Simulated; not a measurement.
GePH₃ClF₃: several calculations on one system

## 1. Relaxation

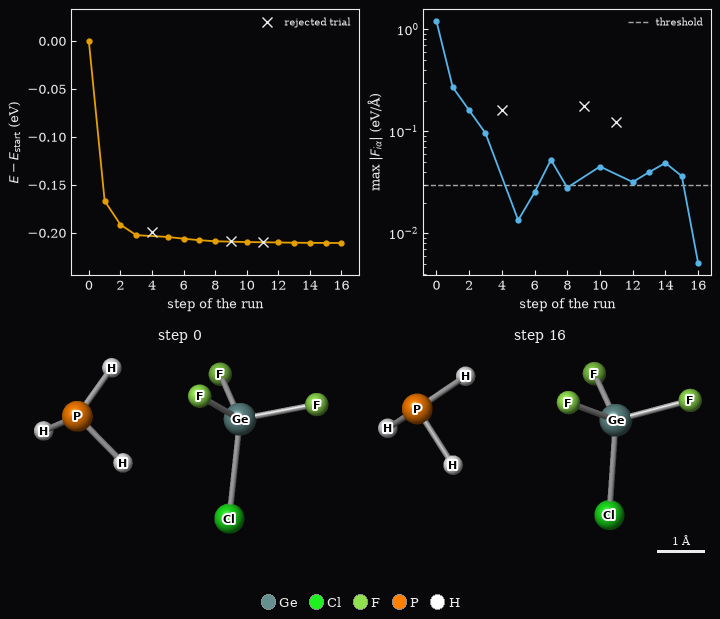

First and last geometry of a relaxation of GePH$_{3}$ClF$_{3}$, with the history of the run. Style: ball-and-stick. Shown at a tilt.

The run was meant to prepare an end point of a later path (reaction) calculation, from a guessed geometry; whether the relaxed structure still is that end point isn't judged here.

Method: RKS PBE0/def2-SVP. (no spin polarisation; force threshold 0.03 eV/Å; at most 50 steps)

Read the history and describe the run.

It converged. Over 13 accepted moves (16 points after the start) the energy falls by 0.210 eV. The largest force component goes from 1.2 to 0.0051 eV/Å. The line search rejected the trial steps at points 4, 9, 11 of the run, counted from 0. The forces were under the threshold at step 5 (counted from 0), but the run went on from there. The largest move after the best rigid fit is that of an H atom, 0.71 Å. By element the largest moves are H 0.71 Å, P 0.46 Å, Cl 0.45 Å, Ge 0.34 Å, F 0.32 Å. Among the contacts that change: Ge–P 3.483 → 4.260 Å, Cl–Ge 2.178 → 2.097 Å, H–P 1.422 → 1.429 Å. Bond angles that change, for instance: F–Ge–F 110.4° → 107.5°, Cl–Ge–F 108.5° → 111.4°. Cost: 43 s on 4 threads of Arm Neoverse V1 (shared host), peak memory 0.36 GiB.

```tsv
step	E − E(0), eV	largest force component, eV/Å	note
0	0.0000	1.2147	
1	-0.1666	0.2710	
2	-0.1913	0.1613	
3	-0.2023	0.0961	
4	-0.1992	0.1622	rejected
5	-0.2041	0.0134	
6	-0.2060	0.0252	
7	-0.2075	0.0526	
8	-0.2086	0.0281	
9	-0.2083	0.1788	rejected
10	-0.2095	0.0452	
11	-0.2094	0.1233	rejected
12	-0.2099	0.0318	
13	-0.2102	0.0398	
14	-0.2103	0.0490	
15	-0.2104	0.0363	
16	-0.2105	0.0051
```

Limits of the set-up: the start holds two separate molecules, 2.4 Å apart at their closest, whose relative position is a soft coordinate and is computed without a dispersion correction.

## 2. Relaxation

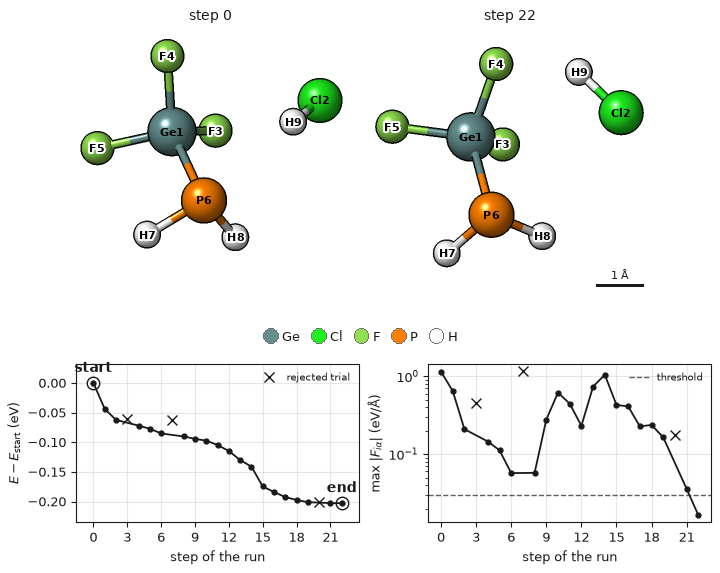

First and last geometry of a relaxation of GePH3ClF3, with the history of the run. A ball-and-stick model, seen at a tilt.

The run was meant to prepare an end point of a later path (reaction) calculation, from a guessed geometry; whether the relaxed structure still is that end point isn't judged here.

The calculation used RKS PBE0/def2-SVP.

Input file:
```yaml
crystal:
  periodic: [false, false, false]
  atoms:
    - { symbol: Ge, position_ang: [-0.612344, -0.143929, -0.277854] }
    - { symbol: Cl, position_ang: [0.089043, 0.822466, 2.92924] }
    - { symbol: F, position_ang: [0.765178, -1.077212, 0.147328] }
    - { symbol: F, position_ang: [-0.081221, 1.479663, -0.455772] }
    - { symbol: F, position_ang: [-0.988524, -0.635628, -1.88668] }
    - { symbol: P, position_ang: [-2.414854, -0.378161, 1.095009] }
    - { symbol: H, position_ang: [-3.210582, -0.919525, 0.041373] }
    - { symbol: H, position_ang: [-1.947645, -1.645224, 1.548284] }
    - { symbol: H, position_ang: [-1.186449, 1.18545, 2.806472] }
basis:
  gaussian: { orbitals: def2-SVP }
hamiltonian:
  xc: pbe0
relax:
  f_tol: 0.03
  max_steps: 50
```

Launched with:
```bash
dft run input.yaml --threads 4 --pin off --max-ram 5120MiB --backend cpu --events-out ev --progress --plain --runs-dir out
```

What do the curves and the structures tell?

Answer. It converged. The energy falls by 0.203 eV in 19 accepted moves (22 points after the start). The largest force component goes from 1.1 to 0.016 eV/Å. The line search rejected the trial steps at points 3, 7, 20 of the run, counted from 0. The atom that moves furthest after the best rigid fit is H9 (1.35 Å). By element the largest moves are H 1.35 Å, Cl 0.68 Å, F 0.67 Å, P 0.39 Å, Ge 0.15 Å. Some distances before and after: Ge1–Cl2 3.422 → 3.643 Å, Cl2–H9 1.332 → 1.295 Å, Ge1–F4 1.717 → 1.739 Å, Ge1–P6 2.278 → 2.288 Å. Among the angles between lasting bonds that change: F3–Ge1–F4 106.9° → 103.5°, Ge1–P6–H7 92.0° → 89.4°. Among other motions, groups turn about Ge1–P6 by about 40°.

Limits of the set-up: the start holds two separate molecules, 2.6 Å apart at their closest, whose relative position is a soft coordinate and is computed without a dispersion correction.

## 3. Path

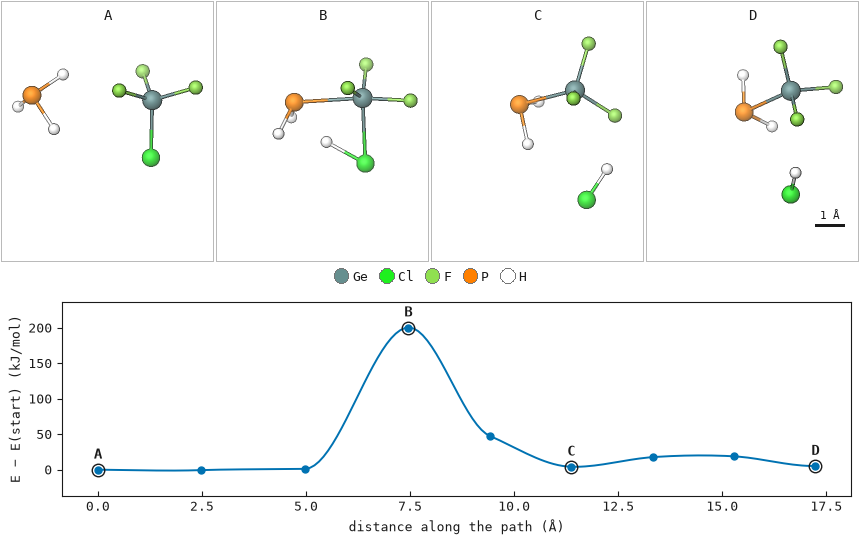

A nudged-elastic-band calculation for GePH$_{3}$ClF$_{3}$, made up at the start of GeClF₃ and PH₃. Images are numbered from 0 (start) to 8 (end). Frames A to D are images 0, 3, 5, 8. The picture is a ball-and-stick view, seen at a tilt.

Level of theory: RKS PBE0/def2-SVP. Settings: 7 movable images; climbing image; force threshold 0.05 eV/Å; iteration limit 60; starting path through a guess of the saddle point.

> Describe the mechanism and the energy profile.

The path has more than one stage, and so few images may leave a stage unresolved. Breaking: Cl–Ge (2.10 → 3.64 Å), H–P (1.43 → 3.60 Å). Forming: Cl–H (3.55 → 1.29 Å), Ge–P (4.26 → 2.29 Å). Forward barrier 200.4 kJ/mol, backward barrier 195.2 kJ/mol, with image 3 at the top; the reaction energy is +5.2 kJ/mol. Image 1 lies below both ends, at −0.6 kJ/mol, which points to an intermediate minimum that so few images don't resolve. The profile has 2 maxima (images 3, 7) with a dip at image 5 (+4.1 kJ/mol), so the process runs in steps. The band converged in 44 iterations. The largest component of the band force went from 25 to 0.044 eV/Å. The climbing image converged on the top of the path. Its vibrational analysis gives one imaginary mode (977i cm⁻¹), as a transition state must have.

Limits of the set-up: the start holds two separate molecules, 2.8 Å apart at their closest, whose relative position is a soft coordinate and is computed without a dispersion correction.
